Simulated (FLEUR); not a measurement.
# TaCo3: a ladder in all numerical settings together

Two starts of TaCo3 are run at each rung of all numerical settings together. Which rung is enough?

Calculated with FLEUR MaX-R8.1; PBEsol; all-electron FLAPW, Dirac cores, scalar-relativistic bands.

### Step 1. Set-up

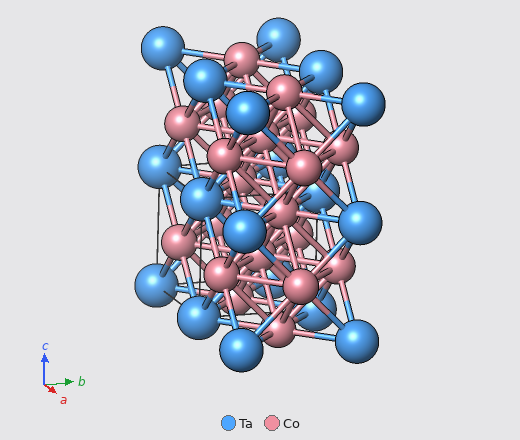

The starting structure, seen slightly off an axis (tantalum blue, cobalt pink). 2×1×2 cells are drawn. Some periodic images of atoms are drawn too.

Coordinates:

```cif
data_structure
_symmetry_space_group_name_H-M 'P 1'
_symmetry_Int_Tables_number 1
_cell_length_a 3.6700
_cell_length_b 3.6700
_cell_length_c 3.6700
_cell_angle_alpha 90.000
_cell_angle_beta 90.000
_cell_angle_gamma 90.000
_cell_volume 49.43
loop_
_atom_site_label
_atom_site_type_symbol
_atom_site_fract_x
_atom_site_fract_y
_atom_site_fract_z
_atom_site_occupancy
Ta1 Ta 0.00000 0.00000 0.00000 1
Co2 Co 0.00000 0.50000 0.50000 1
Co3 Co 0.50000 0.00000 0.50000 1
Co4 Co 0.50000 0.50000 0.00000 1
```

### Step 2. Rung 1 (Kmax 2.34 1/bohr, mesh 4×4×4), start ferro +++

Kmax, the angular cutoffs and the mesh rise along the ladder, not all at every rung.

inpgen writes inp.xml from crystal.txt; cutoffs, mixing, functional, smearing and local orbitals are then set in the file. The k list default-1 (kpts.xml, not shown) is a Γ-centred 4×4×4 mesh; where the ranks do not divide the number of points, some are split in two of half the weight.

The input, inp.xml:

```
<?xml version="1.0" encoding="UTF-8" standalone="no"?>
<fleurInput fleurInputVersion="0.39">
   <comment>
      TaCo3
   </comment>
   <calculationSetup>
      <cutoffs Kmax="2.34" Gmax="7.0" GmaxXC="7.0" numbands="0"/>
      <scfLoop itmax="90" minDistance="0.00002" maxIterBroyd="15" imix="Anderson" alpha="0.05" precondParam="0.0" spinf="2.0" sdNocoIR="T"/>
      <coreElectrons ctail="T" frcor="F" kcrel="0" coretail_lmax="0"/>
      <xcFunctional name="PBEs" relativisticCorrections="F"/>
      <magnetism jspins="2"/>
      <soc l_soc="F" theta="0.0" phi="0.0" spav="F"/>
      <expertModes spex="0" secvar="F"/>
      <geometryOptimization l_f="F" forcealpha="1.0" forcemix="BFGS" epsdisp="0.00001" epsforce="0.00001"/>
      <ldaU l_linMix="F" mixParam="0.05" spinf="1.0"/>
   </calculationSetup>
   <cell>
      <bzIntegration valenceElectrons="78.0" mode="hist" fermiSmearingEnergy="0.00110248">
         <kPointListSelection listName="default-1"/>
         <xi:include xmlns:xi="http://www.w3.org/2001/XInclude" href="kpts.xml"> </xi:include>
      </bzIntegration>
      <xi:include xmlns:xi="http://www.w3.org/2001/XInclude" href="sym.xml"> </xi:include>
      <bulkLattice scale="1.0">
         <bravaisMatrix>
            <row-1>    6.9352948772819998     0.0000000000000000     0.0000000000000000</row-1>
            <row-2>    0.0000000000000000     6.9352948772819998     0.0000000000000000</row-2>
            <row-3>    0.0000000000000000     0.0000000000000000     6.9352948772819998</row-3>
         </bravaisMatrix>
      </bulkLattice>
   </cell>
   <atomSpecies>
      <species name="Tantalum (Ta)" element="Ta" atomicNumber="73">
         <mtSphere radius="2.39" gridPoints="791" logIncrement="0.017"/>
         <atomicCutoffs lmax="6" lnonsphr="4"/>
         <electronConfig flipSpins="F">
            <coreConfig>(1s1/2) (2s1/2) (2p1/2) (2p3/2) (3s1/2) (3p1/2) (3p3/2) (4s1/2) (3d3/2) (3d5/2) (4p1/2) (4p3/2) (4d3/2) (4d5/2)</coreConfig>
            <valenceConfig>(5s1/2) (5p1/2) (5p3/2) (6s1/2) (4f5/2) (4f7/2) (5d3/2) (5d5/2)</valenceConfig>
            <stateOccupation state="(5d3/2)" spinUp="0.600000" spinDown="0.600000"/>
            <stateOccupation state="(5d5/2)" spinUp="0.900000" spinDown="0.900000"/>
         </electronConfig>
         <energyParameters s="6" p="6" d="5" f="5"/>
         <lo type="SCLO" l="0" n="5" eDeriv="0"/>
         <lo type="SCLO" l="1" n="5" eDeriv="0"/>
         <lo type="SCLO" l="3" n="4" eDeriv="0"/>
      </species>
      <species name="Cobalt (Co2.000" element="Co" atomicNumber="27">
         <mtSphere radius="2.39" gridPoints="791" logIncrement="0.015"/>
         <atomicCutoffs lmax="6" lnonsphr="4"/>
         <electronConfig flipSpins="F">
            <coreConfig>(1s1/2) (2s1/2) (2p1/2) (2p3/2)</coreConfig>
            <valenceConfig>(3s1/2) (3p1/2) (3p3/2) (4s1/2) (3d3/2) (3d5/2)</valenceConfig>
            <stateOccupation state="(3d3/2)" spinUp="1.5" spinDown="1.3"/>
            <stateOccupation state="(3d5/2)" spinUp="3.0" spinDown="1.2"/>
         </electronConfig>
         <energyParameters s="4" p="4" d="3" f="4"/>
         <lo type="SCLO" l="0" n="3" eDeriv="0"/>
         <lo type="SCLO" l="1" n="3" eDeriv="0"/>
      </species>
   </atomSpecies>
   <atomGroups>
      <atomGroup species="Tantalum (Ta)">
         <relPos label="                   1">.0000000000 .0000000000 .0000000000</relPos>
         <force calculate="T" relaxXYZ="TTT"/>
      </atomGroup>
      <atomGroup species="Cobalt (Co2.000">
         <relPos label="                   2">.0000000000 1.000/2.000 1.000/2.000</relPos>
         <relPos label="                   3">1.000/2.000 .0000000000 1.000/2.000</relPos>
         <relPos label="                   4">1.000/2.000 1.000/2.000 .0000000000</relPos>
         <force calculate="T" relaxXYZ="TTT"/>
      </atomGroup>
   </atomGroups>
   <output dos="F" band="F" slice="F">
      <bandDOS minEnergy="-.5*Htr" maxEnergy="0.5*Htr" sigma="0.015" storeEVData="T"/>
      <plotting iplot="0" polar="F">
         <plot TwoD="T" vec1="  1.0  0.0  0.0" vec2="  0.0  1.0  0.0" vec3="  0.0  0.0  1.0" zero="  0.0  0.0  0.0" file="plot"/>
      </plotting>
      <moessbauerParams electricFieldGradient="F" isomerShift="F" coreHyperfine="F" valenceHyperfine="F"/>
   </output>
</fleurInput>
```

The input, crystal.txt:

```
TaCo3
&input film=F cartesian=F /
3.67000000000  0.00000000000  0.00000000000
0.00000000000  3.67000000000  0.00000000000
0.00000000000  0.00000000000  3.67000000000
1.8897261246
1.0 1.0 1.0

4
73 0.00000000000  0.00000000000  0.00000000000
27 0.00000000000  0.50000000000  0.50000000000 : 2.000
27 0.50000000000  0.00000000000  0.50000000000 : 2.000
27 0.50000000000  0.50000000000  0.00000000000 : 2.000

&kpt div1=4 div2=4 div3=4 gamma=T /
```

Command:

```bash
$ OMP_NUM_THREADS=1 inpgen -f crystal.txt > inpgen.log  # inp.xml is then edited as shown
$ OMP_NUM_THREADS=1 mpirun -n 4 fleur_MPI > fleur.log
```

Output:

```text
Welcome to FLEUR        (www.flapw.de)
      MaX-Release 8.1          (www.max-centre.eu)

 ========== k-point set info ==========
 Selected k-point list: default-1
 k-point list type: mesh
 0 x 0 x 0
 Number of k points: 12

 ------------Calculation Setup---------------------------
 Number of MPI-tasks      :            4
 Number of PE/node        :            4
 Number of OMP-threads    :            1
 k-points in parallel     :            4
 pe's per k-point         :            1
 No of k-point loops      :            3
 Eigenvalue solver        :       lapack
 Number of basis functions:          165
 Approximate size of matrices (H+S) per k-point:         0.000 GB
 --------------------------------------------------------
 Iteration:     1   Distance:      33.44252016 me/bohr^3
 Iteration:     2   Distance:      32.56115262 me/bohr^3
 Iteration:     3   Distance:      26.48669138 me/bohr^3
 Iteration:     4   Distance:      13.39967574 me/bohr^3
 Iteration:     5   Distance:       9.74058788 me/bohr^3
 Iteration:     6   Distance:       9.33359710 me/bohr^3
 Iteration:     7   Distance:       5.74549210 me/bohr^3
 Iteration:     8   Distance:       4.92906996 me/bohr^3
 Iteration:     9   Distance:       2.67042369 me/bohr^3
 Iteration:    10   Distance:       3.04145666 me/bohr^3
[... 11 iterations left out ...]
 Iteration:    22   Distance:       0.00517904 me/bohr^3
 Iteration:    23   Distance:       0.00431043 me/bohr^3
 Iteration:    24   Distance:       0.00216421 me/bohr^3
 Iteration:    25   Distance:       0.00117447 me/bohr^3
 Iteration:    26   Distance:       0.00092161 me/bohr^3
 Iteration:    27   Distance:       0.00040062 me/bohr^3
 Iteration:    28   Distance:       0.00016702 me/bohr^3
 Iteration:    29   Distance:       0.00005433 me/bohr^3
 Iteration:    30   Distance:       0.00005152 me/bohr^3
 Iteration:    31   Distance:       0.00001832 me/bohr^3

 ********************************************************************
 Run finished successfully
 Stop message:
   all done
 ********************************************************************

--- out.xml (last complete iteration) ---
<iteration numberForCurrentRun="   31" overallNumber="   31">
         [... left out ...]
         <bandgap value="0.0072371484" units="eV"/>
         <sumValenceSingleParticleEnergies value="-59.1224518596" units="Htr"/>
         <FermiEnergy value="0.3308654275" units="Htr"/>
         <valenceDensity>
            <mtCharges spin="1">
               <mtCharge atomType="1" total="11.9507623" s="1.1617471" p="3.0083252" d="0.7529246" f="7.0058351"/>
               <mtCharge atomType="2" total="8.4686071" s="1.2388881" p="3.2122048" d="3.9798697" f="0.0193947"/>
            </mtCharges>
            <mtCharges spin="2">
               <mtCharge atomType="1" total="12.0708948" s="1.1625668" p="3.0202739" d="0.8644647" f="7.0033613"/>
               <mtCharge atomType="2" total="7.9002551" s="1.2422986" p="3.2217127" d="3.4017710" f="0.0178584"/>
            </mtCharges>
            <spinDependentCharge spin="1" total="39.7602834" interstitial="2.4036998" mtSpheres="37.3565836"/>
            <spinDependentCharge spin="2" total="38.2397166" interstitial="2.4680566" mtSpheres="35.7716600"/>
            <totalCharge value="78.0000000000"/>
         </valenceDensity>
         [... left out ...]
         <magneticMomentsInMTSpheres units="muBohr">
            <globalMagMoment atomType="1" vec="0.00000   0.00000  -0.12013"/>
            <localMagMoment atomType="1" vec="0.00000   0.00000  -0.12013"/>
            <globalMagMoment atomType="2" vec="0.00000   0.00000   0.56835"/>
            <localMagMoment atomType="2" vec="0.00000   0.00000   0.56835"/>
         </magneticMomentsInMTSpheres>
         [... left out ...]
         <totalEnergy value="   -19797.4575240846" units="Htr">
            <sumOfEigenvalues value="   -11965.7006487908">
               <coreElectrons value="-11906.5781969313"/>
               <valenceElectrons value="-59.1224518596"/>
            </sumOfEigenvalues>
            <densityCoulombPotentialIntegral value="-33100.8124923991"/>
            <densityEffectivePotentialIntegral value="-33742.4117826722"/>
            <chargeDenXCDenIntegral value="-488.0894329251"/>
            <FockExchangeEnergyValence value="0.0000000000"/>
            <FockExchangeEnergyCore value="0.0000000000"/>
         [... left out ...]
            <tkbTimesEntropy value="0.0008244016"/>
            <freeEnergy value="-19797.4583484861"/>
            <extrapolationTo0K value="-19797.4579362853"/>
         </totalEnergy>
         <densityConvergence units="me/bohr^3">
            <chargeDensity spin="1" distance="0.0000118870"/>
            <chargeDensity spin="2" distance="0.0000110788"/>
            <overallChargeDensity distance="0.0000138685"/>
            <spinDensity distance="0.0000183234"/>
         </densityConvergence>
      </iteration>
```

Run time: 11 s. Hardware: 4 MPI ranks of Arm Neoverse N1, shared host; peak memory 0.18 GiB.

Spin moment in the muffin-tin sphere by atom:

```csv
atom,spin moment in the muffin-tin sphere (μB)
Ta1,-0.120
Co2,0.568
Co3,0.568
Co4,0.568
```

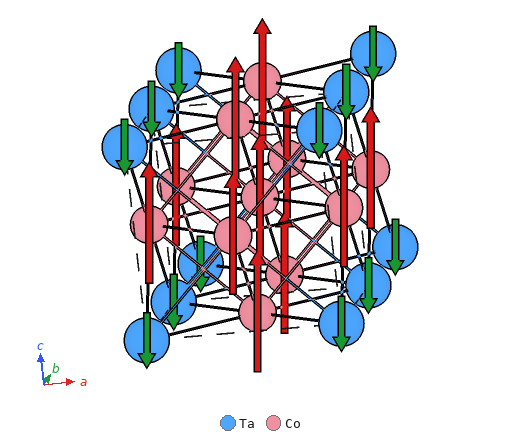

Spin moment in the muffin-tin sphere as arrows, the longest 0.568 μB. Up and down stand for the sign. Arrows give size and sign along the axis of quantisation, drawn up and down the page. Each arrow also spans its atom, so small moments look longer than they are. The two directions have two colours. 1×2×1 cells are drawn. Some periodic images of atoms are drawn too.

Numbers from this step:

| Quantity | Value |
| --- | --- |
| free energy | -538716.2858 eV |
| program's band gap on this mesh (in a metal only a level spacing) | 0.007237 eV |
| magnetization | 1.521 μB |
| final state | ferromagnetic, with opposed induced moments |

After 31 cycles the largest moment stands at 0.568 μB.

### Step 3. Rung 1 (Kmax 2.34 1/bohr, mesh 4×4×4), start ferri ++-

The second start gives the energy difference between the two end states, the quantity that is followed up the ladder.

inp.xml, as its differences from that of step 2:

```diff
@@ -58,2 +58,15 @@
       </species>
+      <species name="Cobalt (Co-2.000" element="Co" atomicNumber="27">
+         <mtSphere radius="2.39" gridPoints="791" logIncrement="0.015"/>
+         <atomicCutoffs lmax="6" lnonsphr="4"/>
+         <electronConfig flipSpins="F">
+            <coreConfig>(1s1/2) (2s1/2) (2p1/2) (2p3/2)</coreConfig>
+            <valenceConfig>(3s1/2) (3p1/2) (3p3/2) (4s1/2) (3d3/2) (3d5/2)</valenceConfig>
+            <stateOccupation state="(3d3/2)" spinUp="1.3" spinDown="1.5"/>
+            <stateOccupation state="(3d5/2)" spinUp="1.2" spinDown="3.0"/>
+         </electronConfig>
+         <energyParameters s="4" p="4" d="3" f="4"/>
+         <lo type="SCLO" l="0" n="3" eDeriv="0"/>
+         <lo type="SCLO" l="1" n="3" eDeriv="0"/>
+      </species>
    </atomSpecies>
@@ -67,2 +80,5 @@
          <relPos label="                   3">1.000/2.000 .0000000000 1.000/2.000</relPos>
+         <force calculate="T" relaxXYZ="TTT"/>
+      </atomGroup>
+      <atomGroup species="Cobalt (Co-2.000">
          <relPos label="                   4">1.000/2.000 1.000/2.000 .0000000000</relPos>
```

crystal.txt, as its differences from that of step 2:

```diff
@@ -12,3 +12,3 @@
 27 0.50000000000  0.00000000000  0.50000000000 : 2.000
-27 0.50000000000  0.50000000000  0.00000000000 : 2.000
+27 0.50000000000  0.50000000000  0.00000000000 : -2.000
```

Output:

```text
[banner, memory and clock lines left out]
Welcome to FLEUR        (www.flapw.de)
      MaX-Release 8.1          (www.max-centre.eu)

 ========== k-point set info ==========
 Selected k-point list: default-1
 k-point list type: mesh
 0 x 0 x 0
 Number of k points: 20

 [... set-up left out ...]
 Iteration:     1   Distance:      32.73799340 me/bohr^3
 Iteration:     2   Distance:      27.94220444 me/bohr^3
 Iteration:     3   Distance:      26.36817815 me/bohr^3
 Iteration:     4   Distance:      23.98466594 me/bohr^3
 Iteration:     5   Distance:      10.86965854 me/bohr^3
 Iteration:     6   Distance:       8.91033597 me/bohr^3
 Iteration:     7   Distance:       7.53938941 me/bohr^3
 Iteration:     8   Distance:       6.54184797 me/bohr^3
[... lines left out ...]
[... 32 iterations left out ...]
[... lines left out ...]
 Iteration:    47   Distance:       0.00084334 me/bohr^3
 Iteration:    48   Distance:       0.00016155 me/bohr^3
 Iteration:    49   Distance:       0.00007095 me/bohr^3
 Iteration:    50   Distance:       0.00010084 me/bohr^3
 Iteration:    51   Distance:       0.00003422 me/bohr^3
 Iteration:    52   Distance:       0.00001941 me/bohr^3

 ********************************************************************
 Run finished successfully
 Stop message:
   all done
 ********************************************************************

--- out.xml (last complete iteration) ---
<iteration numberForCurrentRun="   52" overallNumber="   52">
         [... left out ...]
         <bandgap value="0.0071388970" units="eV"/>
         <sumValenceSingleParticleEnergies value="-59.1224596901" units="Htr"/>
         <FermiEnergy value="0.3308653109" units="Htr"/>
         [... left out ...]
         <magneticMomentsInMTSpheres units="muBohr">
            <globalMagMoment atomType="1" vec="0.00000   0.00000  -0.12014"/>
            <globalMagMoment atomType="2" vec="0.00000   0.00000   0.56834"/>
            <globalMagMoment atomType="3" vec="0.00000   0.00000   0.56838"/>
         </magneticMomentsInMTSpheres>
         [... left out ...]
         <totalEnergy value="   -19797.4575234075" units="Htr">
            <sumOfEigenvalues value="   -11965.7006523195">
               <coreElectrons value="-11906.5781926294"/>
               <valenceElectrons value="-59.1224596901"/>
            </sumOfEigenvalues>
         [... left out ...]
            <freeEnergy value="-19797.4583478171"/>
            <extrapolationTo0K value="-19797.4579356123"/>
         </totalEnergy>
         <densityConvergence units="me/bohr^3">
            <chargeDensity spin="1" distance="0.0000089438"/>
            <chargeDensity spin="2" distance="0.0000151824"/>
            <overallChargeDensity distance="0.0000194091"/>
            <spinDensity distance="0.0000156295"/>
         </densityConvergence>
      </iteration>
```

Run time: 22 s. Hardware: 4 MPI ranks; peak memory 0.21 GiB.

Spin moment in the muffin-tin sphere by atom:

```csv
atom,spin moment in the muffin-tin sphere (μB)
Ta1,-0.120
Co2,0.568
Co3,0.568
Co4,0.568
```

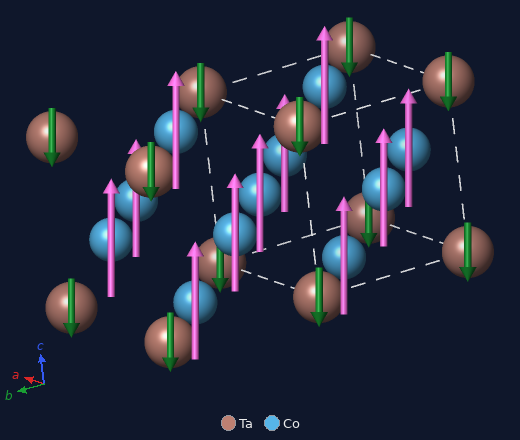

Spin moment in the muffin-tin sphere as arrows, the longest 0.568 μB. Up and down stand for the sign. Arrows give size and sign along the axis of quantisation, drawn up and down the page. Each arrow also spans its atom, so small moments look longer than they are. The two directions have two colours. 1×2×1 cells are drawn. Some periodic images of atoms are drawn too.

Numbers from this step:

* free energy: -538716.2858 eV
* program's band gap on this mesh (in a metal only a level spacing): 0.007139 eV
* magnetization: 1.521 μB
* final state: ferromagnetic, with opposed induced moments

The typed pattern was not kept: a seeded moment turned or collapsed.

This start lies +0.0 meV a seeded atom from the first; its largest moment is 0.568 μB.

(Part 1 of 3 ends here.)

[Logs and program files are shortened in this print: banners, set-up blocks, solver, clock and traceback lines can be left out without a mark of their own.]

[Logs are printed without paths, hosts, clocks, repeated set-up lines and the standing remarks that a program may print on its own settings, such as how far it seeks lower states.]

[Hosts, paths, dates, database ids (printed as entryN), source tags and the programs' standing remarks are cut or masked in the printed files.]

[Where a cell is said to come from a database of computed structures, the database is the Materials Project.]
